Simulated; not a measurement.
# Bands of MoSeS along high-symmetry lines

A single layer of MoSeS with a hexagonal cell, 3.2 Å from its lowest to its highest nuclei; a = 3.252 Å in the plane. The plot shows bands calculated with the HSE06 functional (a plane-wave cutoff of 420 eV and 6 × 6 × 1 k-points). Dots are the computed points. Zero is the top of the valence band.

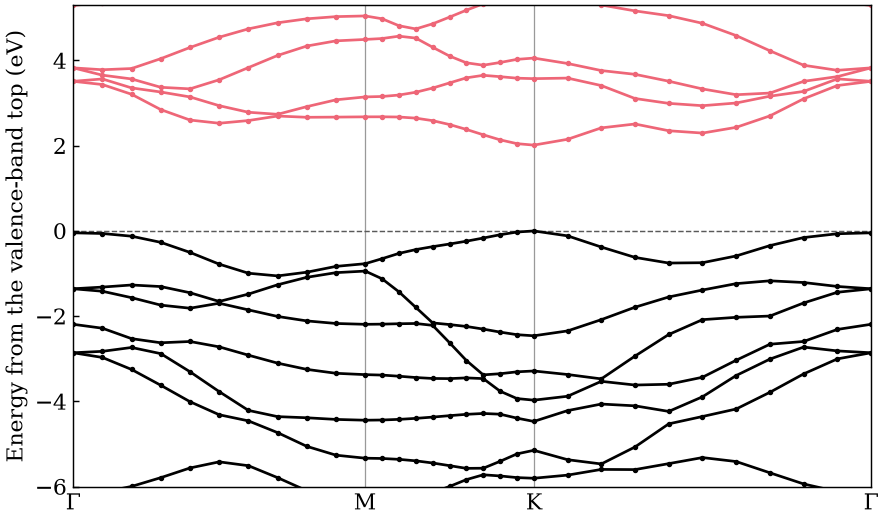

Both band edges lie at K on this path. The gap is 2.01 eV and direct on this path, to within 0.01 eV. Spin–orbit coupling isn't included.

Measured cost: 2 min on 12 threads of Arm Neoverse V2, shared host (SCF and bands, HSE06, MoSeS, 3 atoms, k-mesh 6×6×1, cutoff 420 eV).
